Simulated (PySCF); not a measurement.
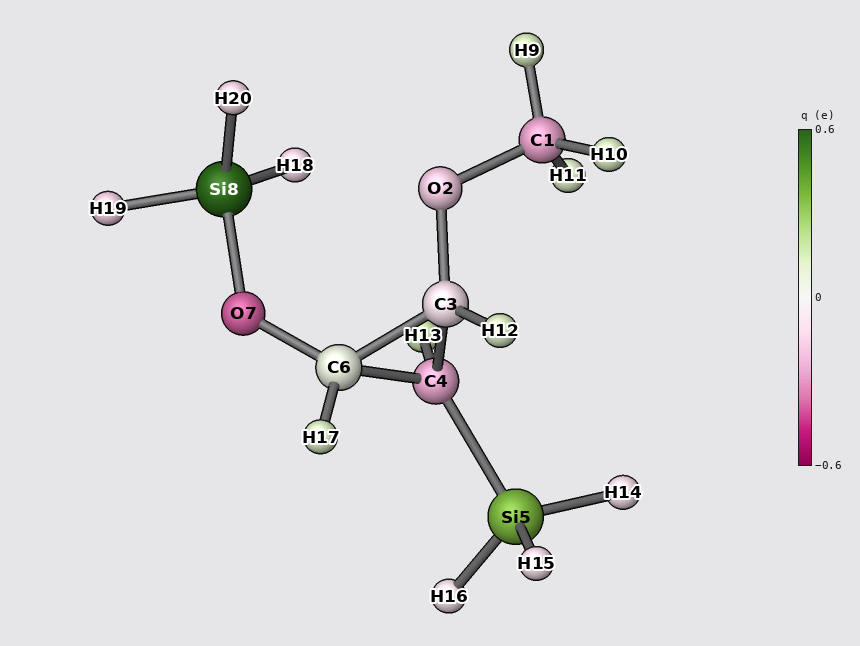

Atoms are coloured by their ESP-fitted charges. Computed geometry: GFN2-xTB optimisation. No frequency run is at hand to confirm it as a minimum. Level of theory: PBE0/pcSseg-1, gas phase (PySCF 2.14.0).

**Which atom carries the highest charge (most positive or least negative)?**

Si8 (0.58 e).

**And the lowest?**

O7 (−0.38 e).

Give the ESP-fitted charges atom by atom.

```csv
atom,value (e)
C1,−0.27
O2,−0.16
C3,−0.09
C4,−0.26
Si5,0.36
C6,0.06
O7,−0.38
Si8,0.58
H9,0.14
H10,0.13
H11,0.12
H12,0.13
H13,0.17
H14,−0.10
H15,−0.09
H16,−0.09
H17,0.13
H18,−0.12
H19,−0.14
H20,−0.12
```

The geometry is semi-empirical. Around Si such bond lengths and angles can be off by a tenth of an ångström or more and by several degrees, and values that hang on the shape move with them.

Cost: the PBE0/pcSseg-1 NMR shielding run behind this (20 atoms in its input) needed 73 s of wall time on one thread of Arm Neoverse N1, with a peak memory of 0.96 GiB. The host was shared with other jobs.
